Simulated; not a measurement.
# H3S+ (triplet): trial inputs and their diagnosis at distance S1–H3 = 1.360 Å

2 inputs are run for H3S+ (triplet) as typed; the log has to tell whether the result can be used and what must change.

Program: an electronic-structure code, Gaussian basis. Level of theory: the settings change from run to run. These are calculated values, not measurements.

23 further runs of the same task are left out: 1 for a mislabelled method, 16 that didn't finish, 6 set aside as unsound or not needed.

**1. What is computed**

The geometry derives from a PBE0/def2-TZVP stationary point (not a proven minimum). One bond is set to the value named and the two fragments are kept rigid.

4 atoms, charge 1, spin multiplicity 3.

Atoms are counted from 1 here; the program's logs count them from 0.

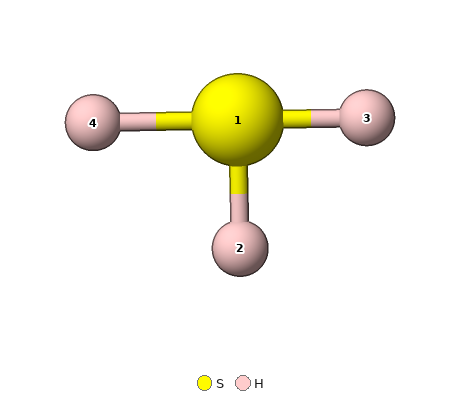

The structure; sulfur yellow, hydrogen pink; atoms are numbered from 1 in the order of the file.

**2. Attempt 1**

Input file in.yaml:

```yaml
crystal:
  periodic: [false, false, false]
  atoms:
    - {symbol: S, position_ang: [0.000000, -0.039098, 0.004600]}
    - {symbol: H, position_ang: [0.000000, 1.318382, 0.004600]}
    - {symbol: H, position_ang: [0.000000, -0.037388, 1.364599]}
    - {symbol: H, position_ang: [0.000000, -0.037187, -1.515527]}
basis:
  gaussian: {orbitals: def2-SVP}
total_charge: 1
magnetization: {spin_polarized: true, initial_magnetization: 3}
correlation: {method: bccd_t, electrons: valence}
scf: {lower_state_search: off}
output: {forces: true}
```

Launch:

```sh
$ dft run in.yaml --threads 1 --pin off --events-out ev --progress --plain --max-ram 2393MiB
```

The program printed:

```text
Error: a molecule whose nuclei and cores have a total charge of 19 cannot have a net charge of 1 together with 3 unpaired electrons
```

Run time: 0.11 s. Hardware: 1 thread of AMD EPYC, shared host.

What is wrong: The run was refused. The number of unpaired electrons doesn't fit the electron count. Cure: make charge and initial_magnetization agree.

**3. Attempt 2**

Input file in.yaml:

```yaml
crystal:
  periodic: [false, false, false]
  atoms:
    - {symbol: S, position_ang: [0.000000, -0.039098, 0.004600]}
    - {symbol: H, position_ang: [0.000000, 1.318382, 0.004600]}
    - {symbol: H, position_ang: [0.000000, -0.037388, 1.364599]}
    - {symbol: H, position_ang: [0.000000, -0.037187, -1.515527]}
basis:
  gaussian: {orbitals: STO-3G}
total_charge: 1
correlation: {method: fic_mrcisd_q, electrons: outside_noble_gas, active_space: {window: {electrons: 4, orbitals: 4}}}
scf: {lower_state_search: light}
magnetization: {spin_polarized: true, initial_magnetization: 2}
```

The command is unchanged.

The program printed:

```text
Error: invalid value for `correlation.active_space`: it starts from restricted Hartree–Fock orbitals; set hamiltonian.xc: hf without magnetization.spin_polarized
```

Run time: 0.09 s. Hardware: 1 thread of AMD EPYC, shared host.

Diagnosis: The run was refused. An active space is asked on unrestricted orbitals. To mend it, drop spin_polarized: true.

**4. How the runs ended**

```csv
attempt,level,ended,cause,time
1,BCCD(T) on UHF/def2-SVP,refused,the number of unpaired electrons doesn't fit the electron count,0.11 s
2,"MRCISD+Q(4,4)/STO-3G",refused,an active space is asked on unrestricted orbitals,0.09 s
```

2 refused.
